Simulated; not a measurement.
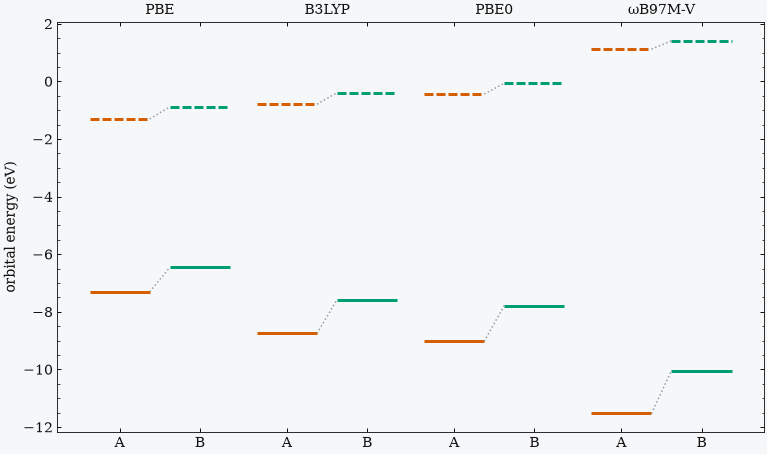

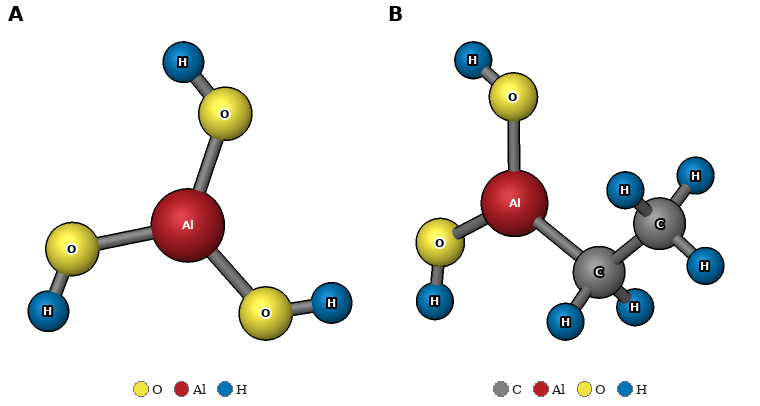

One change: A, AlH₃O₃ (SMILES [OH][Al]([OH])[OH]), becomes B, C₂H₇AlO₂ (SMILES C[CH2][Al]([OH])[OH]). OH on Al is replaced by C₂H₅. HOMO (solid) and LUMO (dashed) computed in def2-TZVPP at PBE0-D4/def2-TZVP geometries, both minima by their frequencies, gas phase. Empty levels above zero depend strongly on the basis.

What does the change do to HOMO and LUMO?

Answer. PBE: the HOMO rises by 0.85 eV, the LUMO rises by 0.42 eV, and the separation goes from 6.00 to 5.57 eV. B3LYP: the HOMO rises by 1.17 eV, the LUMO rises by 0.40 eV, and the separation goes from 7.96 to 7.19 eV. PBE0: the HOMO rises by 1.25 eV, the LUMO rises by 0.38 eV, and the separation goes from 8.59 to 7.72 eV. ωB97M-V: the HOMO rises by 1.49 eV, the LUMO rises by 0.29 eV, and the separation goes from 12.65 to 11.45 eV.

Do the functionals agree on the effect?

Answer. They agree on the direction for both levels; the HOMO shift lies between 0.85 and 1.49 eV and the LUMO shift between 0.29 and 0.42 eV, while the separations themselves differ by up to 6.7 eV between functionals.

Note: one conformer of each flexible molecule.
